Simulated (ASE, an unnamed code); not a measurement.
# Localised basis functions on twisted blue phosphorene bilayer, 87.80° (52 atoms)

Wanted: errors and times of a linear-scaling basis for twisted blue phosphorene bilayer, 87.80° (52 atoms). A setting counts as converged where the r.m.s. difference of forces stays under 1 % of the r.m.s. force.

Method: Kohn-Sham DFT, PBE+D4, PAW (set soft_2), plane waves, in the unnamed code.

**1. The starting structure**

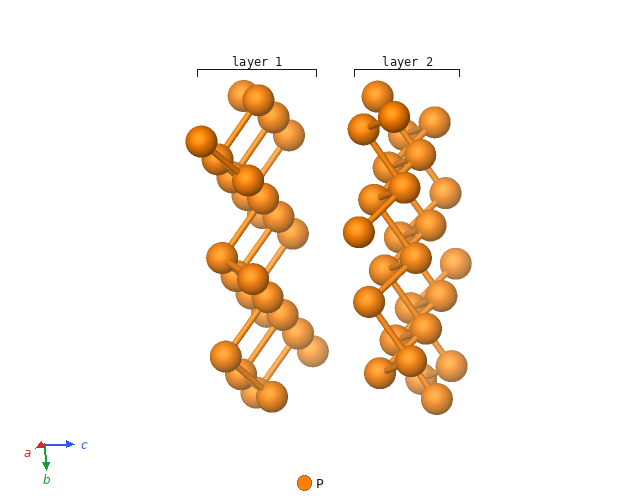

The cell as given, from the side, with the c axis across the page (phosphorus orange).

The cell holds 52 atoms: 52 P. Cell: a = 11.826 Å, b = 11.826 Å, c = 17.960 Å, α = 90.0°, β = 90.0°, γ = 120.0°. It derives from P (blue phosphorene). Blue phosphorene (a = 3.28 Å) under blue phosphorene (a = 3.28 Å), bilayer, commensurate cell of 13 unit cells a layer, twist 87.80 deg; facing planes 3.48 Å apart; 12 Å of vacuum; layers as built, displaced by a Gaussian of 0.01 Å. Regions: layer 1, 26 atoms (26 P); layer 2, 26 atoms (26 P). Vacuum lies along c.

What the set-up can't give: Beside vacuum, support functions can miss their usual error bounds without a warning. Only the Γ point is sampled, in a cell whose shortest periodic width is 10 Å.

**2. Plane-wave single point**

The first run fixes the reference, at a cutoff of 420 eV.

Contents of input.yaml:

```yaml
crystal:
  lattice:
    - [11.8262, 0.0, 0.0]
    - [-5.9131, 10.24179, 0.0]
    - [0.0, 0.0, 17.96]
  atoms:
    - { symbol: P, position: [0.1282, 0.17879, 0.40273] }
    - { symbol: P, position: [0.1777, 0.05066, 0.33442] }
    - { symbol: P, position: [0.20339, 0.48531, 0.40186] }
    - { symbol: P, position: [0.25737, 0.35906, 0.33379] }
    - { symbol: P, position: [0.28339, 0.79625, 0.40364] }
    - { symbol: P, position: [0.33328, 0.66571, 0.33325] }
    - { symbol: P, position: [0.36018, 0.10191, 0.40239] }
    - { symbol: P, position: [0.41078, 0.97433, 0.33421] }
    - { symbol: P, position: [0.43723, 0.41127, 0.40327] }
    - { symbol: P, position: [0.48865, 0.28275, 0.33397] }
    - { symbol: P, position: [0.51197, 0.71702, 0.40284] }
    - { symbol: P, position: [0.56441, 0.59031, 0.33354] }
    - { symbol: P, position: [0.59045, 0.0273, 0.40198] }
    - { symbol: P, position: [0.64048, 0.89594, 0.3339] }
    - { symbol: P, position: [0.66647, 0.33379, 0.40273] }
    - { symbol: P, position: [0.71935, 0.20529, 0.33429] }
    - { symbol: P, position: [0.74396, 0.64088, 0.40311] }
    - { symbol: P, position: [0.79505, 0.51272, 0.33472] }
    - { symbol: P, position: [0.822, 0.95048, 0.40323] }
    - { symbol: P, position: [0.87076, 0.82008, 0.33336] }
    - { symbol: P, position: [0.89701, 0.25591, 0.40267] }
    - { symbol: P, position: [0.94974, 0.12906, 0.33239] }
    - { symbol: P, position: [0.97396, 0.56327, 0.40408] }
    - { symbol: P, position: [0.02584, 0.4366, 0.33404] }
    - { symbol: P, position: [0.05097, 0.87252, 0.40279] }
    - { symbol: P, position: [0.10235, 0.74383, 0.33359] }
    - { symbol: P, position: [0.25539, 0.89714, 0.66517] }
    - { symbol: P, position: [0.20537, 0.71825, 0.59726] }
    - { symbol: P, position: [0.33307, 0.66698, 0.66614] }
    - { symbol: P, position: [0.28106, 0.4863, 0.59698] }
    - { symbol: P, position: [0.56338, 0.9749, 0.66567] }
    - { symbol: P, position: [0.51235, 0.79428, 0.59718] }
    - { symbol: P, position: [0.17974, 0.12775, 0.66585] }
    - { symbol: P, position: [0.12993, 0.94964, 0.59684] }
    - { symbol: P, position: [0.41035, 0.43584, 0.66607] }
    - { symbol: P, position: [0.35903, 0.25757, 0.59635] }
    - { symbol: P, position: [0.64046, 0.7446, 0.66551] }
    - { symbol: P, position: [0.58965, 0.56466, 0.59725] }
    - { symbol: P, position: [0.87027, 0.05063, 0.66625] }
    - { symbol: P, position: [0.82113, 0.87196, 0.59636] }
    - { symbol: P, position: [0.48713, 0.2048, 0.66697] }
    - { symbol: P, position: [0.43643, 0.02527, 0.59606] }
    - { symbol: P, position: [0.7171, 0.51298, 0.66677] }
    - { symbol: P, position: [0.6657, 0.33348, 0.59737] }
    - { symbol: P, position: [0.94969, 0.82094, 0.66598] }
    - { symbol: P, position: [0.89665, 0.63851, 0.59623] }
    - { symbol: P, position: [0.79566, 0.28267, 0.66573] }
    - { symbol: P, position: [0.74365, 0.10278, 0.59798] }
    - { symbol: P, position: [0.02669, 0.59098, 0.66496] }
    - { symbol: P, position: [0.97387, 0.4102, 0.59704] }
    - { symbol: P, position: [0.10214, 0.3598, 0.66577] }
    - { symbol: P, position: [0.05225, 0.17991, 0.59704] }
kpoints:
  mp_grid: { grid: [1, 1, 1] }
hamiltonian:
  xc: pbe
  dispersion: d4
scf:
  occupations: { method: fixed }
output:
  forces: true
  populations: true
  dos:
    method: { smearing: { sigma: 0.1 } }
    de: 0.1
    projected:
      site_lists:
        P: [P]
        layer_1: [0, 1, 2, 3, 4, 5, 6, 7, 8, 9, 10, 11, 12, 13, 14, 15, 16, 17, 18, 19, 20, 21, 22, 23, 24, 25]
        layer_2: [26, 27, 28, 29, 30, 31, 32, 33, 34, 35, 36, 37, 38, 39, 40, 41, 42, 43, 44, 45, 46, 47, 48, 49, 50, 51]
  eigenvalues: true
  write_density: true
  write_potential: true
  volumetric_format: npy
```

On the command line:

```console
> dft run input.yaml --threads 8 --pin off --max-ram 15872MiB --backend cpu --events-out ev --progress --plain --runs-dir out
```

Numbers of over 12 decimals in the logs are rounded to 6 here.

The program printed:

```text
Engine: dft, aarch64-unknown-linux-gnu
Pseudopotentials: kind: paw
Pseudopotential: P, paw, valence charge 5, recommended cutoff 420 eV (normal), P.paw
Functional definition: PBE
  parameter kappa = 0.804
  parameter beta = 0.066725
  exchange = pbe_x(kappa = kappa, mu = beta*pi^2/3)
  correlation = pbe_c(beta = beta)
Crystal: 52 atoms, lattice volume = 2175.341 Å³
Basis set: ecut = 420 eV, 42517 PW (Γ), exchange–correlation on 160×160×250 points (8 copies of the dense FFT grid, shifted against one another)
Bands: 182, of which v1, the nominal top of the filled ones, is band 130 counted from 1 (129 counted from 0)
Symmetry: 1 space group operations
Space group: P1 (ITA 1), of the structure as read, at distance tolerance 1.3e-4 Å
k-points: 1
Non-local potential: P, projectors of the file, l = 0: 2, l = 1: 2, l = 2: 2
PAW form: soft (Blöchl's): semilocal exchange-correlation on the pseudo side does not see the compensation charge
PAW one-centre angular grid: P, 110 points (default); XC on 64 Gauss nodes
Initial density: superposition of atomic densities (neutral atoms: chi_scale 0, normalization atom), corrected by the library's trained network
Initial wavefunctions: pseudopotential atomic-orbital guess
Functional: x = pbe(κ = 0.804, μ = 0.219515), c = pbe(β = 0.066725)
SCF iter   1: F=—  HF=-39308.880572 eV  |F-HF|=—  |Δ(HF+E_count)|=         —  Δρ=1.86e-3  dr2=3.68e-1  ethr=1.77e-3  ⟨swp⟩=8.0  Hψ=810  notcnv=0  defer=46
preconditioner: auto → Resta (q_TF=auto, 1.915 Å⁻¹)  ε∞=3.1  [insulator: Δε(μ)=2.004 eV  Ē_g=8.873 eV  n_scr=262 (ndim 8)  ℏωp=12.8 eV  f_vac=0.448  ε∞_Penn≈3.1  vacuum switching on, ρ_ref=5.7e-3 e/Å³]
SCF iter   2: F=—  HF=-39308.843832 eV  |F-HF|=—  |Δ(HF+E_count)|=   3.67e-2  Δρ=1.30e-3  dr2=7.94e-2  ethr=1.42e-4  ⟨swp⟩=3.0  Hψ=305  notcnv=0  defer=50
SCF iter   3: F=—  HF=-39308.835710 eV  |F-HF|=—  |Δ(HF+E_count)|=   8.12e-3  Δρ=6.11e-4  dr2=1.81e-2  ethr=3.05e-5  ⟨swp⟩=3.0  Hψ=222  notcnv=0  defer=50
SCF iter   4: F=—  HF=-39308.834801 eV  |F-HF|=—  |Δ(HF+E_count)|=   9.09e-4  Δρ=2.28e-4  dr2=2.42e-3  ethr=6.96e-6  ⟨swp⟩=3.0  Hψ=277  notcnv=0  defer=50
SCF iter   5: F=—  HF=-39308.834964 eV  |F-HF|=—  |Δ(HF+E_count)|=   1.63e-4  Δρ=5.78e-5  dr2=2.54e-4  ethr=9.29e-7  ⟨swp⟩=3.0  Hψ=324  notcnv=0  defer=50
SCF iter   6: F=—  HF=-39308.835012 eV  |F-HF|=—  |Δ(HF+E_count)|=   4.78e-5  Δρ=1.95e-5  dr2=3.48e-5  ethr=9.78e-8  ⟨swp⟩=2.0  Hψ=218  notcnv=0  defer=48
SCF iter   7: F=—  HF=-39308.835136 eV  |F-HF|=—  |Δ(HF+E_count)|=   1.24e-4  Δρ=5.75e-6  dr2=1.21e-6  ethr=1.34e-8  ⟨swp⟩=2.0  Hψ=260  notcnv=0  defer=46
SCF iter   8: F=—  HF=-39308.835136 eV  |F-HF|=—  |Δ(HF+E_count)|=   2.75e-7  Δρ=2.32e-6  dr2=2.70e-7  ethr=4.65e-10  ⟨swp⟩=3.0  Hψ=362  notcnv=0  defer=46
SCF iter   9: F=-39308.835136 eV  HF=-39308.835136 eV  |F-HF|=9.44e-9  |Δ(HF+E_count)|=   3.54e-8  Δρ=5.98e-7  dr2=2.29e-8  ethr=3.85e-11  ⟨swp⟩=28.0  Hψ=2084  notcnv=0
SCF 1 converged in 9 iterations: F = -39308.835136 eV  dr2 = 2.29e-8
  greatest PAW one-centre occupation: 0.819 electrons in one spin orbital (limit 2), on the P atom at site 4 (counted from 0), in its partial waves of l = 0
WARN: The output density's exchange-correlation potential varies sharply where the density is thin. Do not read a vacuum level from v_tot or v_xc, or from such a field of the output density. On a cell that repeats whose density bears no net charge and no dipole along the vacuum's axis use v_es (v_loc + v_h of the components); [...]
SCF converged after 9 iterations
Free energy (F): -39308.835136 eV
Harris-Foulkes:  -39308.835136 eV  (|F-HF|=9.44e-9)
Internal energy: -39308.835136 eV  (E = F + TS)
E sigma→0 (E₀):  -39308.835136 eV
Fermi energy:    -0.083803 eV
--- Per-component energies (eV) ---
  E_band       = -1493.957973
  E_kinetic    = 3606.144875
  E_local      = -45161.068106  (includes V_loc(G=0)·N_el)
  E_nonlocal   = 1764.338104
  E_hartree    = 20904.558065
  E_xc         = -3169.008319
  E_vxc        = -3121.086082  (∫ρ·V_xc dr)
  E_paw        = -29604.844487  (= ΣΔE_a)
  E_vpaw       = -391.419631  (= ΣTr[D̂ρ^β])
  E_aug_tail   = 0.000170  (compensation charges beyond the density's cutoff)
  E_ewald      = 12365.753716
  E_disp       = -14.709156  (pairwise vdW)
  E_smearing   = -0.000000  (= −TS)
  E_closure    = -0.000000  (closes the sum)
  Σ components = -39308.835136   (vs F -39308.835136, Δ=0.00e0)
--- Forces (eV/Å), atoms counted from 1 ---
  atom   1  P     -0.07788482     0.14776693     0.03173710
  atom   2  P      0.29041356     0.06065129    -0.20416634
  atom   3  P      0.09783879     0.16020922     0.19957796
  atom   4  P      0.05255391    -0.10413860    -0.02930641
  atom   5  P     -0.00092333    -0.16104023    -0.18974546
  atom   6  P     -0.13970023     0.10769906     0.12219641
  atom   7  P     -0.23879604     0.09116551     0.13891617
  atom   8  P     -0.02576932    -0.03154879    -0.31620799
  atom   9  P     -0.05209780    -0.02102416     0.02074292
  atom  10  P     -0.18111644    -0.05233835    -0.11918123
  atom  11  P      0.07445944    -0.05702424     0.05611078
  atom  12  P      0.10124003    -0.03783481     0.00200043
  atom  13  P      0.08329208    -0.24395722     0.28811895
  atom  14  P      0.02354587     0.16984957     0.05821635
[...]
atom  51  P      0.07315409    -0.12658479     0.13134947
  atom  52  P     -0.24366138    -0.08768081     0.07433776
  max |Σ_I F_I| component: 1.64e-5 eV/Å
--- Band table (eV) ---
  k-point 0: bands = ["-14.6929", "-14.6387", "-13.5161", "-13.5029", [... 166 levels ...], "3.6075", "3.6198", "4.1149", "4.1460", "4.1592", "4.2224", "4.2451", "4.2727", "4.2993", "4.3084", "4.3272", "4.3381"]
--- Löwdin populations: 52 sites ---
  site symbol       q [e]
     0      P      4.9179
     1      P      4.9158
     2      P      4.9182
[...]
51      P      4.9229
  spilling = 0.016423 (of n_electrons = 260.000000)
```

It took 8.6 s on 8 threads of Arm Neoverse V1, shared host; peak memory 1.7 GiB.

The program notes that the exchange-correlation potential is rough where the density is thin.

The run gave:

```
free energy                                      : -39308.8351 eV
free energy per atom                             : -755.9391 eV/atom
SCF cycles                                       : 9
r.m.s. force component                           : 0.1366 eV/Å
longest force                                    : 0.3866 eV/Å
Fermi energy                                     : -0.0838 eV
gap (highest filled to lowest empty level) : 2.013 eV
potential in mid-vacuum, over the Fermi level    : 5.768 eV
potential 4.5 Å over the upper face              : 5.768 eV
potential 4.5 Å under the lower face             : 5.768 eV
spilling of the projection                       : 0.01642
```

Length of the force by element:

| element | coordination | atoms | mean length of the force (eV/Å) | spread | least | most |
| --- | --- | --- | --- | --- | --- | --- |
| P | all | 52 | 0.223 | 0.0784 | 0.0599 | 0.387 |

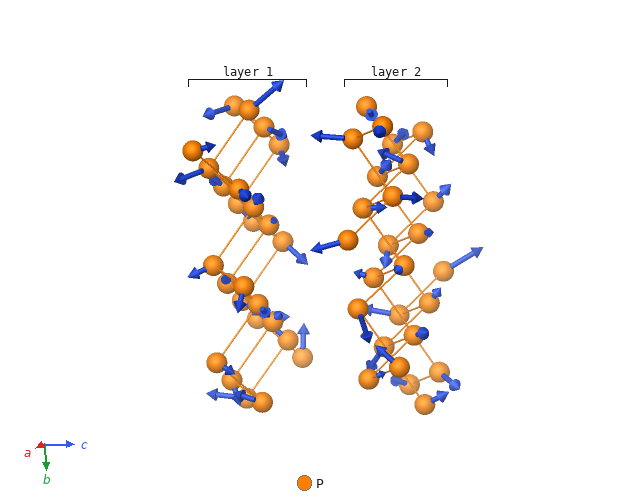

Forces as arrows; the longest in the cell is 0.387 eV/Å.

The mean of these charges, 0.082 e, is only the charge that the projection spills.

Löwdin charges by element (they lack the spilled electrons, 0.082 e an atom on average):

| element | coordination | atoms | mean charge (e) | spread | least | most |
| --- | --- | --- | --- | --- | --- | --- |
| P | all | 52 | 0.0821 | 0.0033 | 0.0744 | 0.0881 |

By region:

| region | atoms | mean length of the force (eV/Å) |
| --- | --- | --- |
| layer 1 | 26 | 0.221 |
| layer 2 | 26 | 0.225 |

Density of states as counts of states in windows of 1 eV (from the Fermi level), total and the larger projections:

| from (eV) | to (eV) | total | P p | layer 1 | layer 2 | P s |
| --- | --- | --- | --- | --- | --- | --- |
| -10 | -9 | 24.0 | 10.0 | 11.8 | 11.8 | 13.7 |
| -9 | -8 | 0.0 | 0.0 | 0.0 | 0.0 | 0.0 |
| -8 | -7 | 4.1 | 1.6 | 2.0 | 2.0 | 2.4 |
| -7 | -6 | 23.9 | 6.6 | 11.8 | 11.8 | 17.0 |
| -6 | -5 | 0.0 | 0.0 | 0.0 | 0.0 | 0.0 |
| -5 | -4 | 48.0 | 43.4 | 23.5 | 23.5 | 3.5 |
| -4 | -3 | 18.1 | 15.3 | 8.9 | 8.9 | 2.5 |
| -3 | -2 | 30.4 | 27.7 | 14.7 | 14.7 | 1.7 |
| -2 | -1 | 27.3 | 21.7 | 13.5 | 13.5 | 5.3 |
| -1 | 0 | 30.7 | 26.3 | 15.0 | 15.0 | 3.6 |
| 0 | 1 | 1.5 | 1.2 | 0.8 | 0.7 | 0.3 |
| 1 | 2 | 5.0 | 3.8 | 2.3 | 2.3 | 0.8 |
| 2 | 3 | 43.0 | 35.9 | 19.3 | 19.4 | 2.8 |
| 3 | 4 | 36.0 | 24.9 | 14.7 | 14.7 | 4.5 |

With fixed occupations the program's Fermi level is the highest filled level; weight inside the gap is the broadening of levels at its edges.

Between -15 and -10 eV lie 52 more states.

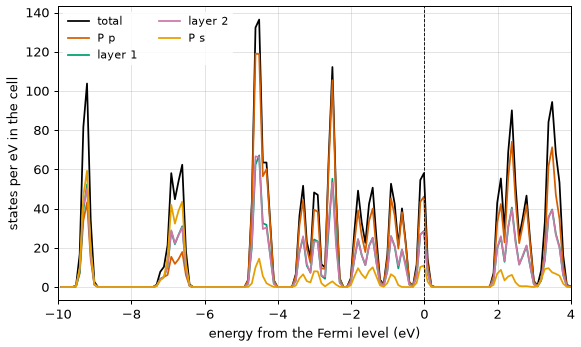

Total and projected density of states, with the broadening of the input.

The levels nearest the highest filled one (over half full), pooled over k-points and spins:

| level less the highest filled one (eV) | occupation |
| --- | --- |
| -0.0883 | 2 |
| -0.0701 | 2 |
| -0.0515 | 2 |
| -0.0422 | 2 |
| -0.0334 | 2 |
| 0 | 2 |
| 2.01 | 0 |
| 2.04 | 0 |
| 2.06 | 0 |
| 2.07 | 0 |
| 2.07 | 0 |
| 2.08 | 0 |

Planar average of the electrostatic potential energy along the normal, with the Fermi level as zero, after a running mean with a triangular window 4 Å wide at its base:

| height (Å) | potential energy (eV) |
| --- | --- |
| 0.0 | 5.77 |
| 0.7 | 5.77 |
| 1.4 | 5.77 |
| 2.2 | 5.76 |
| 2.9 | 5.69 |
| 3.6 | 5.17 |
| 4.3 | 3.11 |
| 5.0 | -0.64 |
| 5.7 | -5.30 |
| 6.5 | -7.73 |
| 7.2 | -6.77 |
| 7.9 | -2.81 |
| 8.6 | 0.47 |
| 9.2 | 0.74 |
| 9.9 | -1.97 |
| 10.6 | -6.19 |
| 11.4 | -7.81 |
| 12.1 | -6.04 |
| 12.8 | -1.54 |
| 13.5 | 2.50 |
| 14.2 | 4.92 |
| 14.9 | 5.65 |
| 15.7 | 5.75 |
| 16.4 | 5.77 |
| 17.1 | 5.77 |
| 17.8 | 5.77 |

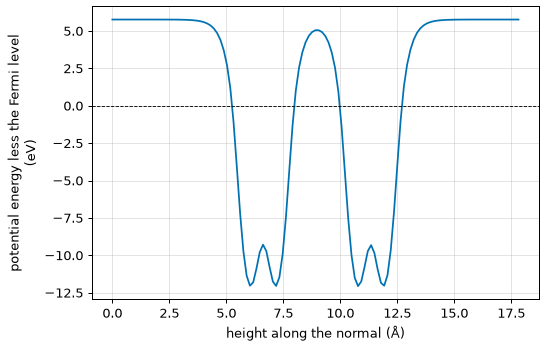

Planar average of the electrostatic potential energy; the dashed line is the Fermi level.

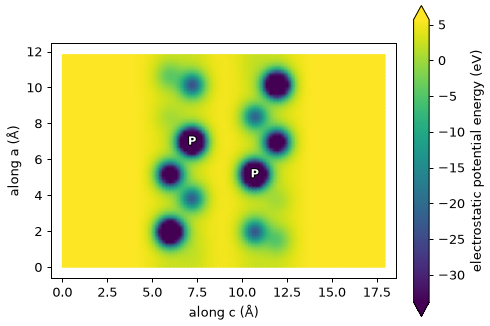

Electrostatic potential energy in the ca plane at fractional y = 0.025, with atoms of P within 0.2 Å of it. With pseudopotentials it is smooth inside the atoms' cores, unlike the true potential.

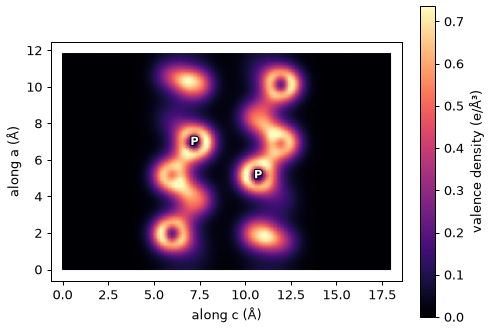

Valence density in the ca plane at fractional y = 0.025, with atoms of P within 0.2 Å of it. It is the smooth field of the valence electrons, not physical close to the nuclei.

Löwdin charges run from +0.07 to +0.09 e, about a mean that is the spilled charge alone. The largest share in the top eV of filled states is P p (88 % of the projected weight), and in the lowest eV of empty states P p (92 % of the projected weight). The potential stands 5.77 eV above the highest filled level over the upper face and 5.77 eV under the lower one, a reading of the ionisation potential at this level on the run's k-points.

**3. Local order**

Bonds and neighbours are counted at the geometry of the runs.

Normalised to the volume that the atoms fill. Pair distribution function in bins of 0.2 Å:

| r (Å) | total |
| --- | --- |
| 2.20 | 4.33 |
| 2.40 | 0.00 |
| 2.60 | 0.00 |
| 2.80 | 0.00 |
| 3.00 | 0.00 |
| 3.20 | 3.88 |
| 3.40 | 0.28 |
| 3.60 | 0.13 |
| 3.80 | 0.12 |
| 4.00 | 1.52 |
| 4.20 | 0.19 |
| 4.40 | 0.09 |
| 4.60 | 0.03 |
| 4.80 | 0.37 |
| 5.00 | 0.26 |
| 5.20 | 2.02 |
| 5.40 | 0.29 |
| 5.60 | 1.48 |
| 5.80 | 0.33 |
| 6.00 | 0.39 |
| 6.20 | 0.27 |
| 6.40 | 0.26 |
| 6.60 | 1.45 |
| 6.80 | 0.26 |
| 7.00 | 1.13 |
| 7.20 | 0.43 |
| 7.40 | 0.14 |
| 7.60 | 0.73 |

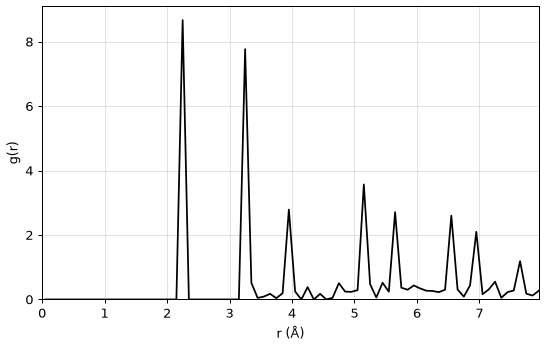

Pair distribution functions.

Bonds by pair of elements; cutoffs follow the first minimum of g(r), held within bounds set by covalent radii, and pairs that aren't listed don't count as bonded:

| pair A-B | cutoff (Å) | bonds | mean length (Å) | spread (Å) | shortest (Å) | B about A | A about B |
| --- | --- | --- | --- | --- | --- | --- | --- |
| P-P | 2.68 | 78 | 2.26 | 0.013 | 2.24 | 3 | 3 |

How many atoms have how many bonded neighbours:

| element | mean | 3 |
| --- | --- | --- |
| P | 3 | 52 |

Bond angles, per cent of each kind in bins of 5°:

| angle (°) | P-P-P |
| --- | --- |
| 90–95 | 100.0 |

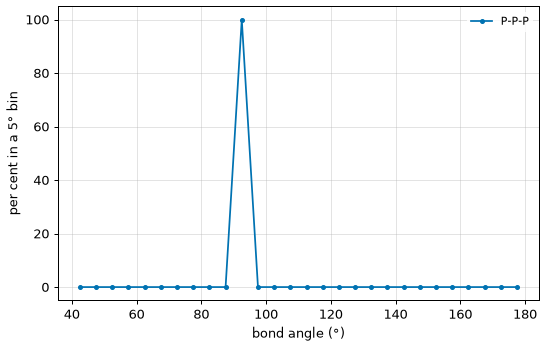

Distributions of the most common bond angles.

Bond angles (no mean is given where the spread exceeds 20°):

| angle | count | mean (°) | spread (°) |
| --- | --- | --- | --- |
| P-P-P | 156 | 92.9 | 0.5 |

By these cutoffs all P atoms have 3 bonded neighbours. The P-P-P angle averages 93° with a spread of 0.5°.

(Part 1 of 2 ends here.)

[Logs are printed without paths, hosts, clocks, repeated set-up lines and the standing remarks that a program may print on its own settings, such as how far it seeks lower states.]

[Hosts, paths, dates, database ids (printed as entryN), source tags and the programs' standing remarks are cut or masked in the printed files.]
